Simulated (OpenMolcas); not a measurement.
**A workflow on BH2 (boron dihydride)**

We compute a single-point energy (UHF/6-31G**), then the energy (CASSCF(3,3)/6-31G**), then the energy (CASPT2(3,3)/6-31G**), then a single-point energy (SC-NEVPT2(3,3)/6-31G**), then the energy (MRCI(3,3)/6-31G**) of BH2 (boron dihydride). 

Program for the calculation: OpenMolcas 26.06.

4 further runs of the same task are left out: 4 set aside as unsound or not needed.

## Step 1: The system as given

BH2 has 3 atoms, charge 0, and is taken as a doublet. SMILES: `[BH2]`. The B1–H3 distance was set to 2.319 Å, away from the relaxed value. At this shape a bond of the SMILES string is far longer than usual.

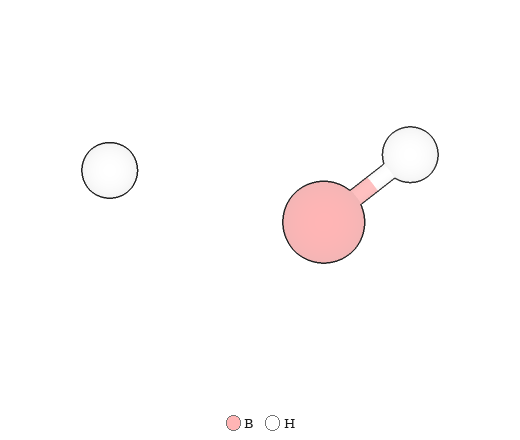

The structure, seen from a chosen angle (boron pink, hydrogen white).

## Step 2: A single-point energy at UHF/6-31G(d,p) (spherical functions) (run 1)

step1.inp

```
&gateway
baslib=$CurrDir
basisset
B.6-31Gss....
B1 1.068536 0.486627 0.646908 angstrom
End of Basis
basisset
H.6-31Gss....
H2 1.085716 1.638177 0.779248 angstrom
H3 -0.542860 -0.819090 -0.389630 angstrom
End of Basis
&seward
&scf
uhf
spin=2
scramble=0.25
prorbitals=1 1
```

The basis set 6-31G** is read from a file made from the Basis Set Exchange's data (not shown).

The run is started by

```console
$ export MOLCAS_MEM=1860
$ pymolcas step1.inp > step1.log
```

Standard output:

```text
--- Start Module: gateway ---
[...]
--- Stop Module: gateway /rc=_RC_ALL_IS_WELL_ ---
--- Start Module: seward ---
[...]
      Basis functions           24
--- Stop Module: seward /rc=_RC_ALL_IS_WELL_ ---
--- Start Module: scf ---
[...]
       Convergence after  22 Iterations
[...]
::    Total SCF energy                                -25.6331727279
[...]
      Total spin, S                                     0.6919521686
[...]
      Total electronic charge=    7.000000
      Total            charge=   -0.000000
[...]
      Dipole Moment (debye):
      Origin of the operator (angstrom)=    0.9452    0.4747    0.5769
                   X=  3.6407E-01               Y=  1.2298E+00               Z=  3.3388E-01           Total=  1.3253E+00
      Quadrupole Moment (debye*angstrom):
[...]
--- Stop Module: scf /rc=_RC_ALL_IS_WELL_ ---
[...]
```

It took 1.9 s on 1 thread of Arm Neoverse V1, shared host; peak memory 0.37 GiB.

## Step 3: A single-point energy at CASSCF(3,3)/6-31G(d,p) (spherical functions) (run 2)

step2.input

```
* BH2 CASSCF

&GATEWAY
  BasLib=$CurrDir
  BasisSet
  B.6-31Gss....
  B1 1.068536 0.486627 0.646908 angstrom
  End of Basis
  BasisSet
  H.6-31Gss....
  H2 1.085716 1.638177 0.779248 angstrom
  H3 -0.542860 -0.819090 -0.389630 angstrom
  End of Basis

&SEWARD

&RASSCF
  FileOrb=$CurrDir/step1.UnaOrb
  Spin=2
  Nactel=3 0 0
  Inactive=2
  Ras2=3
  OrbListing=Nothing
```

The basis set 6-31G** is read from a file made from the Basis Set Exchange's data (not shown).

The run is started by

```console
$ export MOLCAS_MEM=1860
$ pymolcas step2.input > step2.log
```

Standard output:

```text
--- Start Module: gateway ---
[...]
--- Stop Module: gateway /rc=_RC_ALL_IS_WELL_ ---
--- Start Module: seward ---
[...]
      Basis functions           24
--- Stop Module: seward /rc=_RC_ALL_IS_WELL_ ---
--- Start Module: rasscf ---
[...]
      Number of active orbitals                  3
[...]
      Spin quantum number                      0.5
[...]
      Active orbitals                            3
[...]
      Number of CSFs                             8
[...]
      Number of root(s) required                 1
[...]
      Convergence after 10 iterations
[...]
      printout of CI-coefficients larger than  0.05 for root  1
      energy=     -25.650402
      conf/sym  111     Coeff  Weight
             1  2u0   0.93013 0.86514
             2  u20   0.05524 0.00305
             3  20u  -0.05531 0.00306
             4  udu  -0.16114 0.02596
             5  02u   0.14485 0.02098
             6  uud  -0.09211 0.00849
[...]
      Natural orbitals and occupation numbers for root  1
      sym 1:   1.790949   1.003919   0.205133
      ************************************************************************************************************************
      *                                                    Final results                                                     *
[...]
::    RASSCF root number  1 Total energy:    -25.65040224
[...]
      Total electronic charge=    7.000000
      Total            charge=   -0.000000
[...]
      Dipole Moment (debye):
      Origin of the operator (angstrom)=    0.9452    0.4747    0.5769
                   X=  5.2450E-01               Y=  1.0527E+00               Z=  4.0430E-01           Total=  1.2437E+00
      Quadrupole Moment (debye*angstrom):
[...]
--- Stop Module: rasscf /rc=_RC_ALL_IS_WELL_ ---
[...]
```

Wall time 1.8 s (1 thread of Arm Neoverse V1, shared host); peak memory 0.37 GiB.

## Step 4: The energy at CASPT2(3,3)/6-31G(d,p) (spherical functions) (run 3)

step3.inp

```
&GATEWAY
BasLib=$CurrDir
BasisSet
B.6-31Gss....
B1 1.068536 0.486627 0.646908 angstrom
End of Basis
BasisSet
H.6-31Gss....
H2 1.085716 1.638177 0.779248 angstrom
H3 -0.542860 -0.819090 -0.389630 angstrom
End of Basis
&SEWARD
&RASSCF
FileOrb=$CurrDir/step2.RasOrb
Spin=2
Nactel=3 0 0
Inactive=2
Ras2=3
OrbListing=Nothing
&CASPT2
Imaginary=0.1
Frozen=1
```

The basis set 6-31G** is read from a file made from the Basis Set Exchange's data (not shown).

The run is started by

```console
$ export MOLCAS_MEM=1860
$ pymolcas step3.inp > step3.log
```

Standard output:

```text
--- Start Module: gateway ---
[...]
--- Stop Module: gateway /rc=_RC_ALL_IS_WELL_ ---
[...]
      Basis functions           24
[...]
--- Start Module: rasscf ---
[...]
      Number of active orbitals                  3
[...]
      Spin quantum number                      0.5
[...]
      Active orbitals                            3
[...]
      Number of CSFs                             8
[...]
      Number of root(s) required                 1
[...]
      Convergence after  4 iterations
[...]
      printout of CI-coefficients larger than  0.05 for root  1
      energy=     -25.650402
      conf/sym  111     Coeff  Weight
             1  2u0   0.93013 0.86514
             2  u20   0.05524 0.00305
             3  20u  -0.05531 0.00306
             4  udu  -0.16113 0.02596
             5  02u   0.14485 0.02098
             6  uud  -0.09211 0.00848
[...]
      Natural orbitals and occupation numbers for root  1
      sym 1:   1.790950   1.003919   0.205131
      ************************************************************************************************************************
      *                                                    Final results                                                     *
[...]
::    RASSCF root number  1 Total energy:    -25.65040224
[...]
      Total electronic charge=    7.000000
      Total            charge=   -0.000000
[...]
      Dipole Moment (debye):
      Origin of the operator (angstrom)=    0.9452    0.4747    0.5769
                   X=  5.2453E-01               Y=  1.0527E+00               Z=  4.0431E-01           Total=  1.2437E+00
      Quadrupole Moment (debye*angstrom):
[...]
--- Stop Module: rasscf /rc=_RC_ALL_IS_WELL_ ---
--- Start Module: caspt2 ---
[...]
 ###    WARNING: User changed nr of frozen orbitals.                         ###
 ###############################################################################
[...]
      E2 (Variational):          -0.0480634371
      Total energy:             -25.6984656732
[...]
      Reference weight:           0.97986
[...]
::    CASPT2 Root  1     Total energy:    -25.69846567
[...]
--- Stop Module: caspt2 /rc=_RC_ALL_IS_WELL_ ---
[...]
```

It took 1.7 s on 1 thread of Arm Neoverse V1, shared host; peak memory 0.37 GiB.

## Step 5: A single-point energy at SC-NEVPT2(3,3)/6-31G(d,p) (spherical functions) (run 4)

step4.inp

```
&GATEWAY
BASLIB=$CurrDir
BASISSET
B.6-31Gss....
B1 1.068536 0.486627 0.646908 angstrom
End of Basis
BASISSET
H.6-31Gss....
H2 1.085716 1.638177 0.779248 angstrom
H3 -0.542860 -0.819090 -0.389630 angstrom
End of Basis
&SEWARD
&RASSCF
FILEORB=$CurrDir/step2.RasOrb
SPIN=2
NACTEL=3 0 0
INACTIVE=2
RAS2=3
ORBLISTING=Nothing
&CASPT2
SC-NEVPT2
FROZEN=1
```

The basis set 6-31G** is read from a file made from the Basis Set Exchange's data (not shown).

The run is started by

```console
$ export MOLCAS_MEM=1860
$ pymolcas step4.inp > step4.log
```

Standard output:

```text
--- Start Module: gateway ---
[...]
--- Stop Module: gateway /rc=_RC_ALL_IS_WELL_ ---
[...]
      Basis functions           24
[...]
--- Start Module: rasscf ---
[...]
      Number of active orbitals                  3
[...]
      Spin quantum number                      0.5
[...]
      Active orbitals                            3
[...]
      Number of CSFs                             8
[...]
      Number of root(s) required                 1
[...]
      Convergence after  4 iterations
[...]
      printout of CI-coefficients larger than  0.05 for root  1
      energy=     -25.650402
      conf/sym  111     Coeff  Weight
             1  2u0   0.93013 0.86514
             2  u20   0.05524 0.00305
             3  20u  -0.05531 0.00306
             4  udu  -0.16113 0.02596
             5  02u   0.14485 0.02098
             6  uud  -0.09211 0.00848
[...]
      Natural orbitals and occupation numbers for root  1
      sym 1:   1.790950   1.003919   0.205131
      ************************************************************************************************************************
      *                                                    Final results                                                     *
[...]
::    RASSCF root number  1 Total energy:    -25.65040224
[...]
      Total electronic charge=    7.000000
      Total            charge=   -0.000000
[...]
      Dipole Moment (debye):
      Origin of the operator (angstrom)=    0.9452    0.4747    0.5769
                   X=  5.2453E-01               Y=  1.0527E+00               Z=  4.0431E-01           Total=  1.2437E+00
      Quadrupole Moment (debye*angstrom):
[...]
--- Stop Module: rasscf /rc=_RC_ALL_IS_WELL_ ---
--- Start Module: caspt2 ---
[...]
 ###    WARNING: User changed nr of frozen orbitals.                         ###
 ###############################################################################
[...]
      E2 (Variational):          -0.0458736098
[...]
      E2 (Variational):          -0.0457944305
      Total energy:             -25.6961966666
[...]
      Reference weight:           0.98199
[...]
::    SC-NEVPT2 Root  1     Total energy:    -25.69619667
[...]
--- Stop Module: caspt2 /rc=_RC_ALL_IS_WELL_ ---
[...]
```

Run time: 1.7 s. Hardware: 1 thread of Arm Neoverse V1, shared host; peak memory 0.37 GiB.

## Step 6: A single-point energy at MRCI(3,3)/6-31G(d,p) (spherical functions) (run 5)

step5.inp

```
&GATEWAY
BasLib = $CurrDir
BasisSet
B.6-31Gss....
B1 1.068536 0.486627 0.646908 angstrom
End of Basis
BasisSet
H.6-31Gss....
H2 1.085716 1.638177 0.779248 angstrom
H3 -0.542860 -0.819090 -0.389630 angstrom
End of Basis
&SEWARD
&RASSCF
FileOrb = $CurrDir/step2.RasOrb
Spin = 2
Nactel = 3 0 0
Inactive = 2
Ras2 = 3
OrbListing = Nothing
&MOTRA
LumOrb
Frozen = 1
&GUGA
Electrons = 5
Spin = 2
Inactive = 1
Active = 3
CIAll = 1
&MRCI
SDCI
```

The basis set 6-31G** is read from a file made from the Basis Set Exchange's data (not shown).

The run is started by

```console
$ export MOLCAS_MEM=1860
$ pymolcas step5.inp > step5.log
```

Standard output:

```text
--- Start Module: gateway ---
[...]
--- Stop Module: gateway /rc=_RC_ALL_IS_WELL_ ---
[...]
      Basis functions           24
[...]
      Number of active orbitals                  3
[...]
      Spin quantum number                      0.5
[...]
      Active orbitals                            3
[...]
      Number of CSFs                             8
[...]
      Number of root(s) required                 1
[...]
      Convergence after  4 iterations
[...]
      printout of CI-coefficients larger than  0.05 for root  1
      energy=     -25.650402
      conf/sym  111     Coeff  Weight
             1  2u0   0.93013 0.86514
             2  u20   0.05524 0.00305
             3  20u  -0.05531 0.00306
             4  udu  -0.16113 0.02596
             5  02u   0.14485 0.02098
             6  uud  -0.09211 0.00848
[...]
      Natural orbitals and occupation numbers for root  1
      sym 1:   1.790950   1.003919   0.205131
      ************************************************************************************************************************
      *                                                    Final results                                                     *
[...]
::    RASSCF root number  1 Total energy:    -25.65040224
[...]
      Dipole Moment (debye):
      Origin of the operator (angstrom)=    0.9452    0.4747    0.5769
                   X=  5.2453E-01               Y=  1.0527E+00               Z=  4.0431E-01           Total=  1.2437E+00
      Quadrupole Moment (debye*angstrom):
[...]
      *** WARNING: Default frozen orbitals is overwritten by user input.
      *** Default values:   1
[...]
--- Start Module: guga ---
[...]
--- Stop Module: guga /rc=_RC_ALL_IS_WELL_ ---
--- Start Module: mrci ---
[...]
       (But an ACPF correction will be computed)
       USE THE DEFAULT ACPF G-VALUE GFAC=  0.40000000000000002
[...]
                      CI ENERGY:   -25.71362999
[...]
                ACPF CORRECTION:    -0.00174400
[...]
      Total electronic charge=    7.000000
      Total            charge=    0.000000
[...]
     ACPF CORRECTION:     -0.00174400
[...]
  CI State   1     Total energy:    -25.71362999     QDav:     -0.00296111     QACPF:     -0.00174400
[...]
--- Stop Module: mrci /rc=_RC_ALL_IS_WELL_ ---
[...]
```

Wall time 1.9 s (1 thread of Arm Neoverse V1, shared host); peak memory 0.37 GiB.

## Step 7: Results

```
                                                     quantity         value
                             run 1, UHF/6-31G**: total energy  -25.63317 Eh
                            run 1, UHF/6-31G**: dipole moment        1.33 D
       run 1, UHF/6-31G**: HOMO energy (highest over α and β)     -10.00 eV
        run 1, UHF/6-31G**: LUMO energy (lowest over α and β)       2.12 eV
                                     run 1, UHF/6-31G**: ⟨S²⟩         1.171
                     run 2, CASSCF(3,3)/6-31G**: total energy  -25.65040 Eh
   run 2, CASSCF(3,3)/6-31G**: dipole moment (CASSCF density)        1.24 D
                     run 3, CASPT2(3,3)/6-31G**: total energy  -25.69847 Eh
   run 3, CASPT2(3,3)/6-31G**: dipole moment (CASSCF density)        1.24 D
                  run 4, SC-NEVPT2(3,3)/6-31G**: total energy  -25.69620 Eh
run 4, SC-NEVPT2(3,3)/6-31G**: dipole moment (CASSCF density)        1.24 D
                       run 5, MRCI(3,3)/6-31G**: total energy  -25.71363 Eh
     run 5, MRCI(3,3)/6-31G**: dipole moment (CASSCF density)        1.24 D
```

In words: ⟨S²⟩ (run 1, UHF/6-31G**) is 1.17 where a pure doublet has 0.75: the reference is spin-contaminated. Mulliken charges (run 1, UHF/6-31G**) run from -0.09 on H2 to +0.14 on B1; they depend strongly on the basis. Mulliken charges (run 2, CASSCF(3,3)/6-31G**) run from -0.08 on H3 to +0.14 on B1; they depend strongly on the basis. Mulliken charges (run 3, CASPT2(3,3)/6-31G**) of the CASSCF density run from -0.08 on H3 to +0.14 on B1; they depend strongly on the basis. Mulliken charges (run 5, MRCI(3,3)/6-31G**) of the CASSCF density run from -0.08 on H3 to +0.14 on B1.
